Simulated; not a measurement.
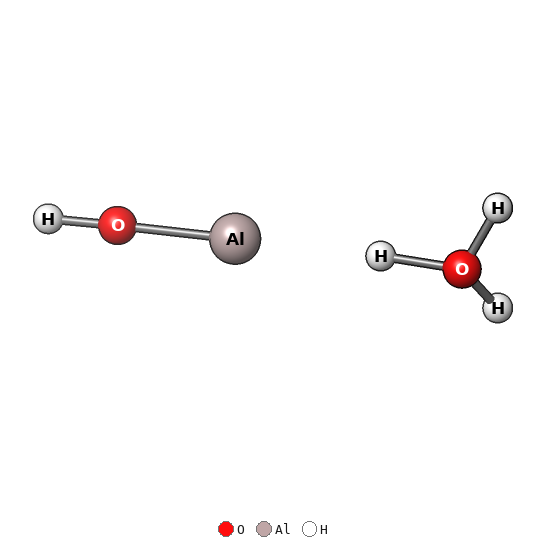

Source: calculation with the program.

A ball-and-stick model of a molecule.

State: charge +1, singlet.

> Give the formula.

AlH4O2(+), 7 atoms: 1 aluminium, 4 hydrogen and 2 oxygen. Judged by distances it falls into 2 fragments: AlHO, H3O.

> How many bonds of each kind are drawn?

4 O–H, 1 Al–O. Sticks follow a distance rule.

Timing: the PBE0-D4/def2-TZVP run behind this (7 atoms in its input) took 14 s (wall time) on 2 threads of Arm Neoverse V1. The host was shared with other jobs. The program was a development build.
